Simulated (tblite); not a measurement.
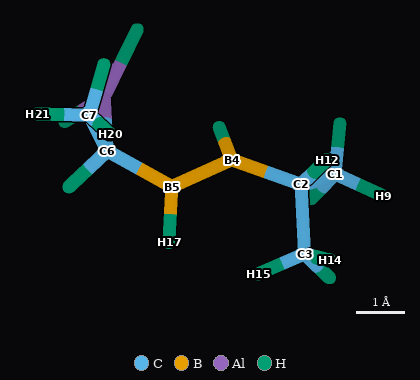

Figure 1. The starting structure (stick view, seen at a tilt; atoms are numbered from 1 in the order of the input). Sticks mark near contacts. Bond lengths as drawn: Al–C 2.01 Å, Al–H 1.59 to 1.60 Å, B–B 1.66 Å, B–C 1.58 Å, B–H 1.19 to 1.21 Å, C–C 1.50 to 1.52 Å and C–H 1.08 to 1.13 Å.

Geometry relaxation of C5H15AlB2

- system: C5H15AlB2
- method: GFN2-xTB geometry optimisation, gas phase (tblite 0.8.0)

It belongs to a series of runs on one base structure; here: H on C replaced by CH3.

## The input
```
{"job": {"kind": "relax", "xc": "GFN2-xTB", "basis": "xTB"}, "charge": 0, "multiplicity": 1}
C     -2.775900     0.591000     0.998000
C     -1.855700     0.640200    -0.216200
C     -2.437200    -0.316400    -1.217600
B     -0.398700     0.245400     0.236100
B      0.735000    -0.420800    -0.778300
C      2.205400    -0.575300    -0.232600
C      3.201400     0.351900    -0.884000
Al     2.248300    -0.453800     1.769400
H     -3.797700     0.807800     0.588200
H     -2.788200    -0.423900     1.458100
H     -2.507400     1.333900     1.757600
H     -1.881800     1.650800    -0.650700
H     -3.350200    -0.809400    -0.775600
H     -2.668700     0.272400    -2.127400
H     -1.718600    -1.075600    -1.498400
H     -0.172900     0.211900     1.421800
H      0.333200    -1.311200    -1.460500
H      2.558500    -1.618700    -0.470300
H      3.343400     1.275400    -0.266400
H      2.932600     0.668800    -1.888400
H      4.210100    -0.118400    -0.934500
H      2.399700    -1.811700     2.601200
H      2.180600     0.912900     2.580500
```

The first line tells a small driver script what to run in tblite; the rest is the geometry in Å.

Hardware: 1 CPU thread, shared host.

Command:
```bash
OMP_NUM_THREADS=1 python <driver script> task.json out
```

## What the program printed
```
step      E/eV     max force
  0    -592.80003    2.229
  1    -593.01458    1.073
  2    -593.10414    0.758
  3    -593.17490    0.625
  4    -593.22534    0.439
  5    -593.25068    0.283
  6    -593.27067    0.388
  7    -593.29154    0.311
  8    -593.31164    0.325
  9    -593.33003    0.294
 10    -593.34547    0.317
 11    -593.36016    0.271
 12    -593.37676    0.283
 13    -593.39628    0.360
 14    -593.41932    0.383
 15    -593.44676    0.447
 16    -593.47665    0.416
 17    -593.50526    0.399
 18    -593.53320    0.321
 19    -593.56327    0.400
 20    -593.59368    0.407
 21    -593.62447    0.442
 22    -593.65547    0.535
 23    -593.68523    0.405
 24    -593.71219    0.348
 25    -593.73062    0.363
 26    -593.73993    0.466
 27    -593.75447    0.311
 28    -593.76548    0.164
 29    -593.77448    0.185
 30    -593.78278    0.187
 31    -593.78901    0.162
 32    -593.79366    0.126
 33    -593.79825    0.127
 34    -593.80379    0.202
 35    -593.81053    0.261
 36    -593.81843    0.236
 37    -593.82708    0.193
 38    -593.83574    0.183
 39    -593.84394    0.209
 40    -593.85289    0.209
 41    -593.86384    0.204
 42    -593.87647    0.239
 43    -593.89022    0.248
 44    -593.90498    0.345
 45    -593.92000    0.334
 46    -593.93357    0.228
 47    -593.94571    0.218
 48    -593.95699    0.255
 49    -593.96630    0.197
 50    -593.96934    0.203
 51    -593.97411    0.133
 52    -593.97643    0.081
 53    -593.97817    0.073
 54    -593.97966    0.068
 55    -593.98114    0.066
 56    -593.98249    0.078
 57    -593.98374    0.082
 58    -593.98506    0.079
 59    -593.98666    0.104
 60    -593.98859    0.108
 61    -593.99083    0.099
 62    -593.99343    0.102
 63    -593.99646    0.109
 64    -594.00004    0.136
 65    -594.00444    0.152
 66    -594.01015    0.194
 67    -594.01786    0.224
 68    -594.02779    0.258
 69    -594.04029    0.213
 70    -594.04466    0.490
 71    -594.06191    0.266
 72    -594.07281    0.219
 73    -594.08969    0.364
 74    -594.09839    0.190
 75    -594.10849    0.184
 76    -594.11745    0.264
 77    -594.12128    0.130
 78    -594.12478    0.126
 79    -594.12928    0.115
 80    -594.13045    0.071
 81    -594.13223    0.072
 82    -594.13347    0.082
 83    -594.13484    0.074
 84    -594.13596    0.057
 85    -594.13687    0.054
 86    -594.13751    0.050
 87    -594.13804    0.061
 88    -594.13853    0.053
 89    -594.13909    0.055
 90    -594.13976    0.057
 91    -594.14030    0.050
 92    -594.14072    0.050
 93    -594.14118    0.049
 94    -594.14169    0.056
 95    -594.14229    0.060
 96    -594.14291    0.050
 97    -594.14351    0.053
 98    -594.14408    0.073
 99    -594.14467    0.067
100    -594.14522    0.047
101    -594.14565    0.047
102    -594.14597    0.036
103    -594.14627    0.034
104    -594.14664    0.040
105    -594.14707    0.057
106    -594.14748    0.053
107    -594.14779    0.034
108    -594.14802    0.035
109    -594.14824    0.033
110    -594.14850    0.044
111    -594.14879    0.040
112    -594.14904    0.031
113    -594.14921    0.027
114    -594.14932    0.024
115    -594.14942    0.024
116    -594.14953    0.026
117    -594.14966    0.025
118    -594.14980    0.027
119    -594.14997    0.029
120    -594.15013    0.024
121    -594.15026    0.022
122    -594.15035    0.019
123    -594.15043    0.020
124    -594.15052    0.019
125    -594.15065    0.027
126    -594.15081    0.034
127    -594.15099    0.032
128    -594.15118    0.028
129    -594.15137    0.031
130    -594.15158    0.033
131    -594.15180    0.035
132    -594.15204    0.031
133    -594.15229    0.033
134    -594.15258    0.038
135    -594.15292    0.044
136    -594.15332    0.044
137    -594.15370    0.040
138    -594.15400    0.038
139    -594.15419    0.025
140    -594.15432    0.023
141    -594.15446    0.031
142    -594.15463    0.045
143    -594.15484    0.045
144    -594.15498    0.028
145    -594.15507    0.020
146    -594.15513    0.020
147    -594.15518    0.021
148    -594.15523    0.016
149    -594.15526    0.010
150    -594.15528    0.010
151    -594.15530    0.010
```

## Trajectory as extended XYZ (Å, eV, eV/Å), 4 of the 152 frames kept, from step=0 to step=151
```
23
Properties=species:S:1:pos:R:3:forces:R:3 step=0 energy=-592.80003
C    -2.7759    0.5910    0.9980   -1.3160   0.2620   0.0560
C    -1.8557    0.6402   -0.2162    0.4790   0.3120   1.4140
C    -2.4372   -0.3164   -1.2176   -0.9590  -0.3720  -1.1250
B    -0.3987    0.2454    0.2361    0.3440   0.4240  -0.6950
B     0.7350   -0.4208   -0.7783   -0.4000  -0.7440   1.0980
C     2.2054   -0.5753   -0.2326   -0.0750  -1.2970  -0.2450
C     3.2014    0.3519   -0.8840    1.8140   1.2460   0.3570
Al    2.2483   -0.4538    1.7694   -0.2160  -0.0980   0.5330
H    -3.7977    0.8078    0.5882    0.5440  -0.0840   0.8930
H    -2.7882   -0.4239    1.4581    0.0630   0.8120  -0.3260
H    -2.5074    1.3339    1.7576   -0.1690  -0.2480  -0.1810
H    -1.8818    1.6508   -0.6507    0.0380  -0.0760   0.2740
H    -3.3502   -0.8094   -0.7756    0.8970   0.4660  -0.9000
H    -2.6687    0.2724   -2.1274   -0.3220  -0.7590   0.3460
H    -1.7186   -1.0756   -1.4984   -0.2470  -0.2160  -0.0580
H    -0.1729    0.2119    1.4218    0.0160  -0.0980  -0.3170
H     0.3332   -1.3112   -1.4605    0.2950   0.2040  -0.0440
H     2.5585   -1.6187   -0.4703   -0.2020   0.3340  -0.0910
H     3.3434    1.2754   -0.2664   -0.1560  -0.3720  -0.5090
H     2.9326    0.6688   -1.8884   -0.0440  -0.0650  -0.0450
H     4.2101   -0.1184   -0.9345   -0.5510   0.2900  -0.0500
H     2.3997   -1.8117    2.6012    0.0230   0.4060  -0.1800
H     2.1806    0.9129    2.5805    0.1430  -0.3270  -0.2060
23
Properties=species:S:1:pos:R:3:forces:R:3 step=50 energy=-593.96934
C    -2.6945    0.7312    0.9352   -0.0300  -0.0140  -0.0200
C    -1.6732    0.5952   -0.2131   -0.0360   0.0190   0.0830
C    -2.2850   -0.2365   -1.3578   -0.0480  -0.0670   0.0340
B    -0.2622    0.1255    0.3393    0.0640  -0.0330  -0.0370
B     0.7535   -1.0649   -0.2049    0.0150  -0.0080  -0.0050
C     2.2351   -0.7763   -0.4839   -0.0570   0.0340   0.0630
C     2.7146    0.6303   -0.8559    0.0530   0.0300   0.0870
Al    2.2304   -0.8138    1.5892    0.0020   0.0090  -0.0900
H    -3.6317    1.1646    0.5795    0.1200   0.0320   0.0360
H    -2.9250   -0.2524    1.3518    0.0860   0.1190  -0.0270
H    -2.2878    1.3542    1.7335   -0.1420  -0.0430  -0.0940
H    -1.4949    1.6128   -0.5910   -0.0400   0.0000  -0.0030
H    -3.1588   -0.7695   -0.9932   -0.0470  -0.0580  -0.0130
H    -2.6056    0.3782   -2.1978    0.0470   0.0290   0.0810
H    -1.5846   -0.9802   -1.7254    0.0620   0.0510  -0.0660
H     0.0818    0.7264    1.3202   -0.0360  -0.0500  -0.0750
H     0.4355   -2.2125   -0.1756    0.0870   0.0670   0.0240
H     2.8659   -1.5465   -0.9491   -0.1000   0.0840  -0.0130
H     2.1121    1.3891   -0.3396    0.1260  -0.1540  -0.0420
H     2.6056    0.7928   -1.9287   -0.0240   0.0310   0.0070
H     3.7708    0.7918   -0.6025   -0.1640  -0.0490  -0.0310
H     2.1289   -2.0899    2.4574    0.0480  -0.0250   0.0680
H     2.6642    0.4774    2.3225    0.0150  -0.0060   0.0330
23
Properties=species:S:1:pos:R:3:forces:R:3 step=101 energy=-594.14565
C    -2.7794    0.9008    0.7541   -0.0220  -0.0010  -0.0020
C    -1.6279    0.6383   -0.2287    0.0070   0.0000   0.0070
C    -2.1077   -0.2634   -1.3708   -0.0120   0.0010  -0.0050
B    -0.3207    0.1251    0.5187   -0.0090  -0.0130   0.0210
B     0.6790   -1.0909    0.0427    0.0120   0.0010   0.0110
C     2.1108   -0.7937   -0.4246    0.0020  -0.0040   0.0030
C     2.5216    0.6189   -0.8370    0.0030   0.0310   0.0070
Al    2.4606   -0.9873    1.5932   -0.0140   0.0080  -0.0050
H    -3.6554    1.2911    0.2374    0.0070  -0.0030  -0.0210
H    -3.0653   -0.0231    1.2539   -0.0070   0.0010  -0.0160
H    -2.4823    1.6188    1.5150   -0.0040  -0.0020  -0.0080
H    -1.3651    1.6088   -0.6748    0.0070   0.0130   0.0210
H    -2.3755   -1.2451   -0.9866   -0.0180   0.0050  -0.0220
H    -2.9799    0.1603   -1.8695    0.0080  -0.0060   0.0310
H    -1.3205   -0.3904   -2.1102   -0.0030  -0.0180   0.0090
H    -0.0696    0.7226    1.5123    0.0110   0.0160   0.0070
H     0.4193   -2.2464    0.1598   -0.0090   0.0100  -0.0010
H     2.6331   -1.5561   -1.0132    0.0110  -0.0030   0.0040
H     2.2412    1.3339   -0.0573    0.0060  -0.0260   0.0060
H     2.0107    0.9186   -1.7512    0.0100   0.0180  -0.0420
H     3.5964    0.7008   -1.0055   -0.0060  -0.0100  -0.0120
H     2.7290   -2.3183    2.3439    0.0200  -0.0020   0.0040
H     2.7429    0.3038    2.4084    0.0000  -0.0160   0.0030
23
Properties=species:S:1:pos:R:3:forces:R:3 step=151 energy=-594.15530
C    -2.8613    0.9490    0.6707    0.0010   0.0000   0.0010
C    -1.6275    0.6345   -0.1871    0.0030   0.0010   0.0030
C    -2.0346   -0.2755   -1.3512    0.0010   0.0060  -0.0040
B    -0.3716    0.1392    0.6550    0.0030   0.0030   0.0000
B     0.6822   -1.0332    0.1873    0.0000  -0.0010   0.0000
C     2.0780   -0.7406   -0.3822   -0.0020   0.0010   0.0010
C     2.4545    0.6438   -0.9072    0.0010   0.0020   0.0020
Al    2.5906   -1.0773    1.5789   -0.0050  -0.0060  -0.0040
H    -3.6528    1.3905    0.0660    0.0030  -0.0030   0.0020
H    -3.2486    0.0358    1.1186    0.0010   0.0020   0.0020
H    -2.6124    1.6414    1.4712   -0.0060   0.0060  -0.0050
H    -1.2965    1.5898   -0.6244    0.0010  -0.0020   0.0020
H    -2.3843   -1.2347   -0.9760   -0.0010  -0.0020   0.0010
H    -2.8385    0.1732   -1.9346    0.0030  -0.0040   0.0030
H    -1.1902   -0.4577   -2.0114    0.0020   0.0010   0.0050
H    -0.2042    0.7254    1.6692   -0.0040  -0.0050  -0.0020
H     0.4640   -2.1930    0.3733    0.0010  -0.0040  -0.0010
H     2.5572   -1.5358   -0.9702    0.0000   0.0010   0.0030
H     2.2188    1.4054   -0.1623   -0.0060   0.0010   0.0020
H     1.8914    0.8799   -1.8109    0.0010   0.0000  -0.0040
H     3.5161    0.7148   -1.1453    0.0020  -0.0030  -0.0010
H     3.0447   -2.4567    2.1276   -0.0010   0.0040  -0.0040
H     2.8203    0.1087    2.5552   -0.0010   0.0030   0.0000
```

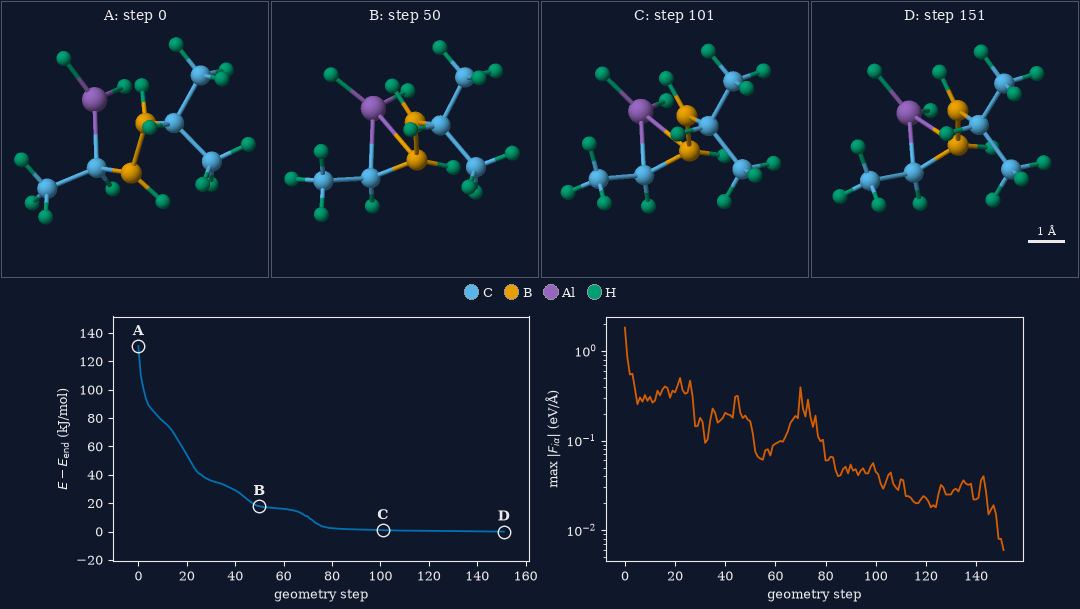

Figure 2. Frames of the relaxation (ball-and-stick view, seen at a tilt) above the curves, on which the letters mark them (steps are counted from 0).

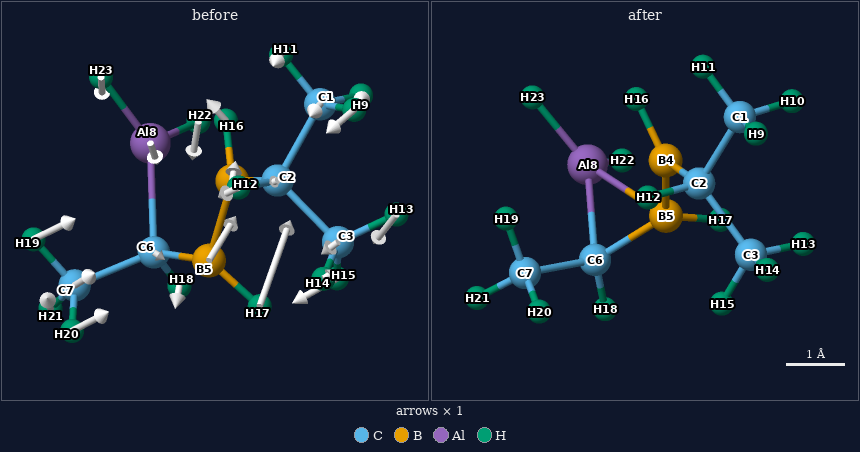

Figure 3. Before (left) and after (right) the relaxation, at one scale (ball-and-stick view, seen at a tilt). The white arrows give the displacements, at true length. The energy falls by 130.8 kJ/mol in 151 geometry steps. Largest force component: 1.8 eV/Å at the start, 0.006 eV/Å at the end. H17 moves most after the best rigid fit: 2.09 Å. Largest moves by element: H 2.09 Å, B 1.16 Å, C 0.80 Å, Al 0.67 Å. Among the contacts that change: B5–Al8 2.963 → 2.362 Å, C6–Al8 2.006 → 2.055 Å, Al8–H22 1.600 → 1.552 Å, B5–C6 1.576 → 1.536 Å. Among the angles that change: B5–C6–Al8 111.1° → 80.9°, B5–C6–H18 108.1° → 117.2°, B5–C6–C7 114.0° → 121.6°. (Atoms are counted from 1 in the order of the input.)

## Results in brief

| quantity | value |
| --- | --- |
| outcome | converged |
| total energy | −594.1553 eV |
| wall time | 2.4 s |
| peak memory | 0.18 GiB |

Hardware: one thread of Arm Neoverse N1. The machine was shared with other jobs.
